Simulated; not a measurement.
# TaSi2P4 monolayer in a perpendicular field

Aim: how the TaSi2P4 monolayer screens a field along its normal, and what the field does to its bands. A positive field points along +c.

Method: plane-wave DFT, PBE-D3(BJ), built-in PAW (set soft_1); PAW set soft_1.

**1. Set-up**

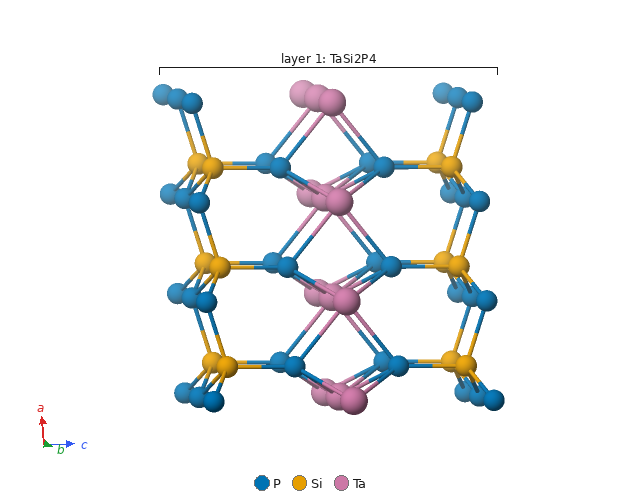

The starting structure, seen from the side, with the c axis across the page (phosphorus blue, silicon orange, tantalum pink). 3×2×1 cells are drawn. Bonds to atoms that aren't drawn are left out. Some periodic images of atoms are drawn too.

The cell holds 7 atoms: 4 P, 2 Si and 1 Ta. Its edges and angles: a = 3.480 Å, b = 3.480 Å, c = 48.446 Å, α = 90.0°, β = 90.0°, γ = 120.0°. Vacuum lies along c.

**2. Relaxing the slab**

The starting cell is a guess, so the in-plane lattice and the atoms are relaxed first, with the slab cut off from its images along the normal.

input.yaml reads:

```yaml
crystal:
  lattice:
    - [3.48, 0.0, 0.0]
    - [-1.74, 3.0137684052, 0.0]
    - [0.0, 0.0, 48.4459111573]
  atoms:
    - { symbol: P, position: [0.0, 0.0, 0.4097353012] }
    - { symbol: Si, position: [0.3333333333, 0.6666666667, 0.4230375123] }
    - { symbol: P, position: [0.3333333333, 0.6666666667, 0.4665912396] }
    - { symbol: Ta, position: [0.0, 0.0, 0.5], spin: 1.0 }
    - { symbol: P, position: [0.3333333333, 0.6666666667, 0.5334087604] }
    - { symbol: Si, position: [0.3333333333, 0.6666666667, 0.5769624877] }
    - { symbol: P, position: [0.0, 0.0, 0.5902646988] }
  periodic: [true, true, false]
magnetization:
  spin_polarized: true
kpoints:
  mp_grid: { grid: [12, 12, 1] }
hamiltonian:
  xc: pbe
  dispersion: d3bj
  pseudopotentials: { kind: paw, paw: { folder: soft_1 } }
scf:
  occupations: { method: fermi_dirac, width: 0.05 }
  convergence: { dr2_threshold: 1.0e-09 }
relax:
  f_tol: 0.004
  max_steps: 90
  cell: {}
output:
  write_potential: true
  write_density: true
  volumetric_format: npy
```

Started as:

```sh
dft run input.yaml --threads 2 --pin off --max-ram 3072MiB --backend cpu --events-out ev --progress --plain --runs-dir out
```

Numbers of over 12 decimals in the logs are rounded to 6 here.

Log:

```text
Warning: relax.cell: scf.convergence.dr2_threshold = 1e-9 eV is looser than the 1.99197980485e-10 eV advised for a relaxation that steers and ends on the stress (1e-10 eV for each atom of the cell: 7, times the square of relax.cell.stress_2d_tol = 0.05 N/m over 18.7 Å (the atoms' height at the walk's start and 5 Å past either face), 2.667e-2 GPa, over a crystal's default 0.05). What an SCF threshold leaves in a stress goes as its square root, and in the free energy as the threshold itself, and one threshold admits the most on a small cell: [figures from the program's tests cut] Set scf.convergence.dr2_threshold to 1.99197980485e-10 eV or tighter. [rest of the remark cut]
Engine: dft, x86_64-unknown-linux-gnu
Pseudopotentials: kind: paw
Pseudopotential: P, paw, valence charge 5, recommended cutoff 420 eV (normal), soft_1/P.paw
Pseudopotential: Si, paw, valence charge 4, recommended cutoff 420 eV (normal), soft_1/Si.paw
Pseudopotential: Ta, paw, valence charge 13, recommended cutoff 420 eV (normal), soft_1/Ta.paw
Functional definition: PBE
  parameter kappa = 0.804
  parameter beta = 0.066725
  exchange = pbe_x(kappa = kappa, mu = beta*pi^2/3)
  correlation = pbe_c(beta = beta)
Crystal: 7 atoms, lattice volume = 508.097 Å³
Basis set: ecut = 420 eV, 9899 PW (Γ), exchange–correlation on 48×48×648 points (8 copies of the dense FFT grid, shifted against one another)
Bands: 28, of which v1, the nominal top of the filled ones, is band 21 counted from 1 (20 counted from 0)
Symmetry: 12 space group operations
Space group: P-6m2 (ITA 187), of the structure as read, at distance tolerance 8.0e-5 Å
Magnetic group: BNS 187.209 (UNI 1439), of the structure as read, at distance tolerance 8.0e-5 Å
k-points: 19 of 144 (time reversal used)
Non-local potential: P, projectors of the file, l = 0: 2, l = 1: 2, l = 2: 1
Non-local potential: Si, projectors of the file, l = 0: 2, l = 1: 2, l = 2: 1
Non-local potential: Ta, projectors of the file, l = 0: 3, l = 1: 2, l = 2: 2, l = 3: 1
PAW form: soft (Blöchl's): semilocal exchange-correlation on the pseudo side does not see the compensation charge
PAW one-centre angular grid: P, 110 points (default); XC on 64 Gauss nodes
PAW one-centre angular grid: Si, 110 points (default); XC on 64 Gauss nodes
PAW one-centre angular grid: Ta, 590 points (default); XC on 64 Gauss nodes
Initial density: superposition of atomic densities (neutral atoms: chi_scale 0, normalization atom)
Starting moments: Σ|m| = 1 μB on 1 of 7 sites
Initial wavefunctions: pseudopotential atomic-orbital guess
Functional: x = pbe(κ = 0.804, μ = 0.219515), c = pbe(β = 0.066725)
SCF iter   1: F=—  HF=-14231.676003 eV  |F-HF|=—  |Δ(HF+E_count)|=         —  Δρ=1.43e-2 (↑1.43e-2 ↓1.34e-2)  dr2=5.04e0  dr2_m=3.48e-2  M=0.621 μB ∫|m|=0.712 μB  β_m=0.30  ethr=3.10e-3  ⟨swp⟩=18.0  Hψ=10861  notcnv=0
Mixer restart at iter 1: flushing history
preconditioner: auto → LDOS  [metal: Δε(μ)=0.021 eV  Ē_g=8.654 eV  σ=0.050 eV  W_gap=0.11  n_scr=26 (ndim 8)  ℏωp=9.5 eV  f_vac=0.725  D(μ)=2.08/eV (n_scr^D=12)]
spin=Collinear: LDOS preconditioning applied to the charge; magnetization (m = ρ↑ − ρ↓) channel mixes plain (no charge-response kernel on spin).
SCF iter   2: F=—  HF=-14230.738964 eV  |F-HF|=—  |Δ(HF+E_count)|=   9.37e-1  Δρ=9.51e-3 (↑9.51e-3 ↓8.75e-3)  dr2=1.72e0  dr2_m=2.02e-2  M=0.588 μB ∫|m|=0.668 μB  β_m=0.52  ethr=3.10e-3  ⟨swp⟩=4.4  Hψ=2451  notcnv=0  defer=70
SCF iter   3: F=—  HF=-14230.303850 eV  |F-HF|=—  |Δ(HF+E_count)|=   4.35e-1  Δρ=2.28e-3 (↑2.28e-3 ↓1.87e-3)  dr2=5.93e-2  dr2_m=3.86e-3  M=0.500 μB ∫|m|=0.551 μB  β_m=0.59  ethr=3.10e-3  ⟨swp⟩=4.4  Hψ=2544  notcnv=0  defer=70
SCF iter   4: F=—  HF=-14230.333158 eV  |F-HF|=—  |Δ(HF+E_count)|=         —  Δρ=1.32e-3 (↑1.32e-3 ↓1.19e-3)  dr2=6.84e-3  dr2_m=6.21e-3  M=0.319 μB ∫|m|=0.353 μB  β_m=0.59  ethr=1.45e-4  ⟨swp⟩=4.6  Hψ=3001  notcnv=0  defer=63
SCF iter   5: F=—  HF=-14230.336574 eV  |F-HF|=—  |Δ(HF+E_count)|=   3.42e-3  Δρ=8.24e-4 (↑8.24e-4 ↓8.00e-4)  dr2=3.65e-4  dr2_m=2.93e-3  M=0.252 μB ∫|m|=0.277 μB  β_m=0.80  ethr=1.67e-5  ⟨swp⟩=3.4  Hψ=2251  notcnv=0  defer=63
SCF iter   6: F=—  HF=-14230.340416 eV  |F-HF|=—  |Δ(HF+E_count)|=   3.84e-3  Δρ=3.86e-4 (↑3.86e-4 ↓3.84e-4)  dr2=4.70e-4  dr2_m=6.60e-4  M=0.139 μB ∫|m|=0.151 μB  β_m=0.90  ethr=8.90e-7  ⟨swp⟩=4.5  Hψ=3024  notcnv=0  defer=63
SCF iter   7: F=—  HF=-14230.341781 eV  |F-HF|=—  |Δ(HF+E_count)|=   1.37e-3  Δρ=1.65e-4 (↑1.53e-4 ↓1.65e-4)  dr2=1.48e-4  dr2_m=1.04e-4  M=0.061 μB ∫|m|=0.064 μB  β_m=0.93  ethr=8.90e-7  ⟨swp⟩=4.3  Hψ=2708  notcnv=0  defer=63
SCF iter   8: F=—  HF=-14230.342096 eV  |F-HF|=—  |Δ(HF+E_count)|=   3.15e-4  Δρ=4.89e-5 (↑4.89e-5 ↓4.64e-5)  dr2=2.58e-5  dr2_m=8.04e-6  M=0.018 μB ∫|m|=0.019 μB  β_m=0.93  ethr=3.62e-7  ⟨swp⟩=3.4  Hψ=2508  notcnv=0  defer=62
SCF iter   9: F=—  HF=-14230.342293 eV  |F-HF|=—  |Δ(HF+E_count)|=   1.97e-4  Δρ=1.04e-5 (↑1.04e-5 ↓1.01e-5)  dr2=6.09e-7  dr2_m=3.23e-7  M=0.003 μB ∫|m|=0.003 μB  β_m=0.97  ethr=6.30e-8  ⟨swp⟩=3.1  Hψ=2389  notcnv=0  defer=62
SCF iter  10: F=—  HF=-14230.342295 eV  |F-HF|=—  |Δ(HF+E_count)|=   2.53e-6  Δρ=3.52e-6 (↑2.55e-6 ↓3.52e-6)  dr2=1.84e-7  dr2_m=2.46e-8  M=0.001 μB ∫|m|=0.001 μB  β_m=0.95  ethr=1.48e-9  ⟨swp⟩=4.1  Hψ=2744  notcnv=0  defer=62
SCF iter  11: F=—  HF=-14230.342295 eV  |F-HF|=—  |Δ(HF+E_count)|=   1.86e-7  Δρ=9.74e-7 (↑9.74e-7 ↓8.19e-7)  dr2=9.56e-9  dr2_m=2.21e-9  M=-0.000 μB ∫|m|=0.000 μB  β_m=0.90  ethr=4.49e-10  ⟨swp⟩=3.1  Hψ=2248  notcnv=0  defer=62
SCF iter  12: F=—  HF=-14230.342295 eV  |F-HF|=—  |Δ(HF+E_count)|=   4.25e-8  Δρ=2.94e-7 (↑2.94e-7 ↓2.42e-7)  dr2=7.84e-10  dr2_m=2.61e-10  M=-0.000 μB ∫|m|=0.000 μB  β_m=0.90  ethr=2.33e-11  ⟨swp⟩=3.6  Hψ=2593  notcnv=0  defer=62
SCF iter  13: F=-14230.342295 eV  HF=-14230.342295 eV  |F-HF|=6.09e-10  |Δ(HF+E_count)|=   2.85e-9  Δρ=9.97e-8 (↑6.01e-8 ↓9.97e-8)  dr2=1.00e-10  dr2_m=1.87e-11  M=-0.000 μB ∫|m|=0.000 μB  ethr=1.91e-12  ⟨swp⟩=9.2  Hψ=9105  notcnv=0
WARN: the starting moments were not kept: the SCF closed with an absolute magnetisation of 2.0e-5 μB, where they sum to 1 μB in size (1 site). That is at most 0.1 of that sum. Measured as dr2_m measures the in/out step, that magnetisation stands 3.5e-11 eV from none, at or under the dr2_threshold of 1.0e-9 eV: it is no larger than a step whose dr2_m would equal this threshold. The system may hold no moment; this SCF  [...]
SCF 1 converged in 13 iterations: F = -14230.342295 eV  dr2 = 1.00e-10
[...]
relax step   4: F+E_penalty+E_count = -14232.23783934 eV  Δ(F+E_penalty+E_count) = -8.990e-3 eV  max|allowed force component| = 1.065e-1 eV/Å  Δτ_max = 0.0258 Å  P = -0.184 N/m  Ω = 511.743 Å³  energy of the carried Pulay correction = -5.596e-5 eV  fix = [c, alpha, beta]  reactions: c -0.000 N/m  (11 SCF iters, accepted)
[...]
relax step   5: F+E_penalty+E_count = -14232.23865765 eV  Δ(F+E_penalty+E_count) = -8.183e-4 eV  max|allowed force component| = 1.917e-2 eV/Å  Δτ_max = 0.0047 Å  P = +0.003 N/m  Ω = 511.307 Å³  energy of the carried Pulay correction = -4.929e-5 eV  fix = [c, alpha, beta]  reactions: c +0.000 N/m  (8 SCF iters, accepted)
[...]
relax step   6: F+E_penalty+E_count = -14232.23868349 eV  Δ(F+E_penalty+E_count) = -2.584e-5 eV  max|allowed force component| = 2.044e-3 eV/Å  Δτ_max = 0.0013 Å  P = +0.008 N/m  Ω = 511.302 Å³  energy of the carried Pulay correction = -4.922e-5 eV  fix = [c, alpha, beta]  reactions: c +0.000 N/m  (6 SCF iters, accepted)
Initial wavefunctions: pseudopotential atomic-orbital guess (no wavefunctions were taken with the density)
iter 1 solved again at ethr=2.54e-7 eV; its pass at ethr=3.10e-3 eV (dr2=1.04e-4 eV) is discarded
SCF iter   1: F=—  HF=-14232.238498 eV  |F-HF|=—  |Δ(HF+E_count)|=         —  Δρ=4.33e-6 (↑4.33e-6 ↓4.33e-6)  dr2=1.87e-8  dr2_m=4.13e-12  M=0.000 μB ∫|m|=0.000 μB  β_m=0.65  ethr=2.54e-7  ⟨swp⟩=7.2  Hψ=16666  notcnv=0
eigensolver tolerance schedule: the retry pair's looser diagonalisation over-reported the residual by 5574.77 of it (diagonalisation noise at 0.84 of the residual, at the tolerance the schedule requests for it); recorded, not acted on — ethr = c·dr2/N_el stays at c = 1.0e-1
spin=Collinear: LDOS preconditioning applied to the charge; magnetization (m = ρ↑ − ρ↓) channel mixes plain (no charge-response kernel on spin).
SCF iter   2: F=—  HF=-14232.238706 eV  |F-HF|=—  |Δ(HF+E_count)|=   2.08e-4  Δρ=1.55e-6 (↑1.55e-6 ↓1.55e-6)  dr2=1.53e-8  dr2_m=2.22e-12  M=0.000 μB ∫|m|=0.000 μB  β_m=0.43  ethr=4.56e-11  ⟨swp⟩=6.2  Hψ=4258  notcnv=0
SCF iter   3: F=—  HF=-14232.238711 eV  |F-HF|=—  |Δ(HF+E_count)|=   4.65e-6  Δρ=1.32e-6 (↑1.32e-6 ↓1.32e-6)  dr2=1.62e-9  dr2_m=1.64e-12  M=0.000 μB ∫|m|=0.000 μB  β_m=0.60  ethr=3.74e-11  ⟨swp⟩=2.1  Hψ=1396  notcnv=0
SCF iter   4: F=-14232.238734 eV  HF=-14232.238731 eV  |F-HF|=2.57e-6  |Δ(HF+E_count)|=   2.07e-5  Δρ=2.74e-7 (↑2.73e-7 ↓2.74e-7)  dr2=3.25e-10  dr2_m=5.29e-13  M=0.000 μB ∫|m|=0.000 μB  ethr=2.44e-12  ⟨swp⟩=15.6  Hψ=11014  notcnv=0
the starting moments were not kept: the SCF closed with an absolute magnetisation of 5.1e-6 μB, where they sum to 1 μB in size (1 site). That is at most 0.1 of that sum. Measured as dr2_m measures the in/out step, that magnetisation stands 2.8e-12 eV from none, at or under the dr2_threshold of 1.0e-9 eV: it is no larger than a step whose dr2_m would equal this threshold.
SCF 7 converged in 4 iterations: F = -14232.238734 eV  dr2 = 3.25e-10
relax step   7: F+E_penalty+E_count = -14232.23873377 eV  Δ(F+E_penalty+E_count) = -5.028e-5 eV  max|allowed force component| = 2.049e-3 eV/Å  Δτ_max = 0.0000 Å  P = +0.010 N/m  Ω = 511.302 Å³  fix = [c, alpha, beta]  reactions: c +0.000 N/m  stress off target by 9.60e-3 N/m on what of the cell is left free  SCF on the basis re-selected at this cell (its energy is not comparable with the rows above)  (4 SCF iters)
basis re-selected at this cell: Δ(F+E_penalty+E_count) = -5.028e-5 eV, ΔP = +0.001 N/m vs the last step (what re-selecting the basis moved, of the pressure what is left beyond the Pulay correction that the steps carried, after the strain that the cell walked since its last selection, with what the two solves' SCF thresholds leave and, on support functions, any second-order correction that the steps lacked; it is no m [...]
WARN: The input density's exchange-correlation potential varies sharply where the density is thin. Do not read a vacuum level from v_tot or v_xc, or from such a field of the output density. On a cell that repeats whose density bears no net charge and no dipole along the vacuum's axis use v_es (v_loc + v_h of the components); under efield.dipole_correction with no amplitude use v_es + v_field, which holds any external [...]
SCF converged after 4 iterations
Magnetization: 0.0000 μB (20.5000 up, 20.5000 down)
Absolute magnetization: 0.0000 μB (∫|ρ↑−ρ↓|, with the PAW one-centre terms)
Spin contamination: 0.0000 ħ² per cell (⟨S²⟩ above its minimum at these occupations)
Per-site moments (μB) at R_I (Å): [(2.950563350671008e-8, 0.930065), (7.315848057945795e-8, 0.923268), (-9.095242957313436e-8, 0.923268), (2.031794881124319e-6, 1.030849), (-9.095242947327988e-8, 0.923268), (7.315848048731204e-8, 0.923268), (2.9505633513283522e-8, 0.930065)]
Free energy (F): -14232.238734 eV
Harris-Foulkes:  -14232.238731 eV  (|F-HF|=2.57e-6)
Internal energy: -14232.220039 eV  (E = F + TS)
E sigma→0 (E₀):  -14232.229386 eV
Entropy (-TS):   -0.018695 eV (-2.671 meV/atom)
Fermi energy:    -5.381825 eV
--- Per-component energies (eV) ---
  E_band       = -730.146048
  E_kinetic    = 753.795911
  E_local      = -126377.237088  (includes V_loc(G=0)·N_el)
  E_nonlocal   = 164.026208
  E_hartree    = 62720.878680
  E_xc         = -727.317892
  E_vxc        = -575.208380  (∫ρ·V_xc dr)
  E_paw        = -11560.752405  (= ΣΔE_a)
  E_vpaw       = -137.282552  (= ΣTr[D̂ρ^β])
  E_aug_tail   = 0.000166  (compensation charges beyond the density's cutoff)
  E_ewald      = 60796.826131
  E_disp       = -2.439749  (pairwise vdW)
  E_smearing   = -0.018695  (= −TS)
  E_closure    = -0.000000  (closes the sum)
  Σ components = -14232.238734   (vs F -14232.238734, Δ=0.00e0)
--- Forces (eV/Å), atoms counted from 1 ---
  atom   1  P     -0.00000000    -0.00000000     0.00002010
  atom   2  Si    -0.00000000     0.00000000    -0.00204889
  atom   3  P     -0.00000000    -0.00000000     0.00203428
  atom   4  Ta    -0.00000000    -0.00000000     0.00000000
  atom   5  P     -0.00000000    -0.00000000    -0.00203428
  atom   6  Si    -0.00000000     0.00000000     0.00204889
  atom   7  P     -0.00000000    -0.00000000    -0.00002010
  max |Σ_I F_I| component: 4.16e-16 eV/Å
--- 2D stress c σ (N/m, compression-positive) ---
        0.009600      -0.000000       0.000000
       -0.000000       0.009600       0.000000
        0.000000       0.000000       0.000000
  P = ½ c Tr σ = 0.0096 N/m
--- Band table (eV; the first three rows and the last of 38) ---
  k-point 0 ↑: bands = [... 17 lower, -6.3472, -5.7829, -5.7829, -5.0534, -2.4451, -2.4451, -2.3369, -2.3369, ... 3 higher]
  k-point 1 ↑: bands = [... 17 lower, -6.5200, -5.9287, -5.9015, -5.0290, -2.6355, -2.5984, -2.2051, -2.1978, ... 3 higher]
  k-point 2 ↑: bands = [... 17 lower, -6.7659, -6.2745, -6.2310, -5.1661, -3.0650, -2.9725, -2.1171, -2.0194, ... 3 higher]
  k-point 18 ↓: bands = [... 17 lower, -8.0131, -6.9154, -6.1208, -4.5459, -3.4067, -3.3903, -3.3075, -2.4720, ... 3 higher]
  the weakly bound empty levels are not read free of the cell's end (no_gap_told)
--- Relaxed structure (6 steps of the walk, 6 accepted, 1 SCFs on fresh bases) ---
  F+E_penalty+E_count = -14232.23873377 eV   max|allowed force component| = 2.049e-3 eV/Å   (the final SCF, on the basis selected at the relaxed cell)
  cell:  # Å, volume = 511.3019 Å³
    - [3.490960, 0, 0]
    - [-1.745480, 3.023260, 0]
    - [0, 0, 48.4459111573]
  atoms:
    - { symbol: P, position: [1.2452513727603494e-17, -5.1357255561990634e-17, 0.402441] }
    - { symbol: Si, position: [0.333333, 0.666667, 0.423302] }
    - { symbol: P, position: [0.333333, 0.666667, 0.469503] }
    - { symbol: Ta, position: [1.0573552618554947e-17, -5.1357255561990634e-17, 0.5] }
    - { symbol: P, position: [0.333333, 0.666667, 0.530497] }
    - { symbol: Si, position: [0.333333, 0.666667, 0.576698] }
    - { symbol: P, position: [8.694591509506498e-18, -5.1357255561990634e-17, 0.597559] }
```

It took 2.7 min on 2 threads of Intel Xeon Platinum 8488C (Sapphire Rapids), shared host; peak memory 0.97 GiB.

Relaxation path:

| step | energy less that of the first step (eV) | largest force component (eV/Å) | volume (Å³) |
| --- | --- | --- | --- |
| 1 | 0.0000 | 3.7691 | 508.10 |
| 2 | -1.7228 | 1.0729 | 507.34 |
| 3 | -1.8866 | 0.2367 | 505.00 |
| 4 | -1.8955 | 0.1065 | 511.74 |
| 5 | -1.8964 | 0.0192 | 511.31 |
| 6 | -1.8964 | 0.0020 | 511.30 |
| 7* | -1.8964 | 0.0020 | 511.30 |

Relaxation steps marked * repeat the geometry before them on a plane-wave basis chosen anew for their cell, so energy and pressure can jump there.

Forces are held to the 12 operations that the run works with; a distortion that breaks them can't arise in this run.

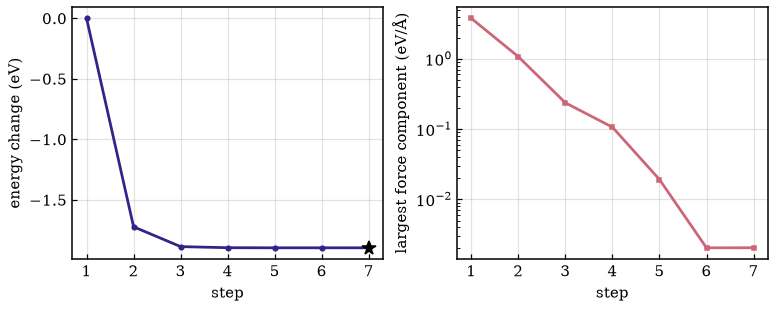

Energy and largest force along the relaxation. Stars mark steps on a basis chosen anew.

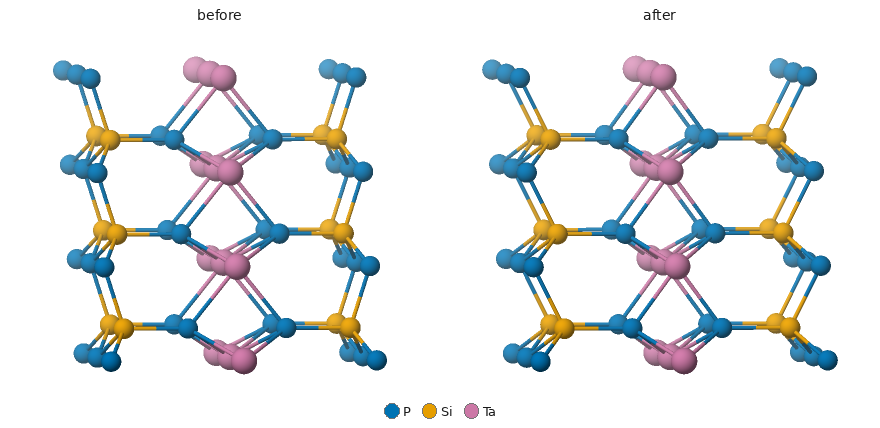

The structure before and after the relaxation, drawn at the same scale. Bonds to atoms that aren't drawn are left out.

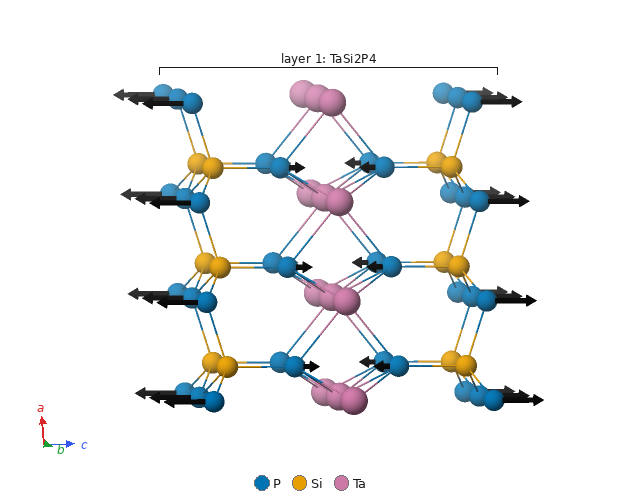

Displacements in the relaxation, exaggerated, measured against the changing cell; the longest in the cell stands for 0.35 Å. Bonds to atoms that aren't drawn are left out. 3×2×1 cells are drawn. Some periodic images of atoms are drawn too.

| cell as run | before | after | change |
| --- | --- | --- | --- |
| a (Å) | 3.480 | 3.491 | +0.3 % |
| b (Å) | 3.480 | 3.491 | +0.3 % |

The atoms that moved most (Å, along periodic axes as changes of fractional coordinates times the final cell, across vacuum about the mean position):

| atom | dx | dy | dz | length |
| --- | --- | --- | --- | --- |
| P7 | 0.000 | 0.000 | 0.353 | 0.353 |
| P1 | 0.000 | 0.000 | -0.353 | 0.353 |
| P3 | 0.000 | 0.000 | 0.141 | 0.141 |
| P5 | 0.000 | 0.000 | -0.141 | 0.141 |
| Si2 | 0.000 | 0.000 | 0.013 | 0.013 |
| Si6 | 0.000 | 0.000 | -0.013 | 0.013 |

Numbers from this step:

- energy at zero smearing: -14232.2294 eV

The lattice constant a goes from 3.480 to 3.491 Å.

[end of part 1 of 2]

[Logs are printed without paths, hosts, clocks, repeated set-up lines and the standing remarks that a program may print on its own settings, such as how far it seeks lower states.]

[Hosts, paths, dates, database ids (printed as entryN), source tags and the programs' standing remarks are cut or masked in the printed files.]

[Maps of the electrostatic potential energy from the program leave out the sawtooth potential of an applied field or a dipole correction, so their vacuum need not be flat; planar profiles and work functions include it.]
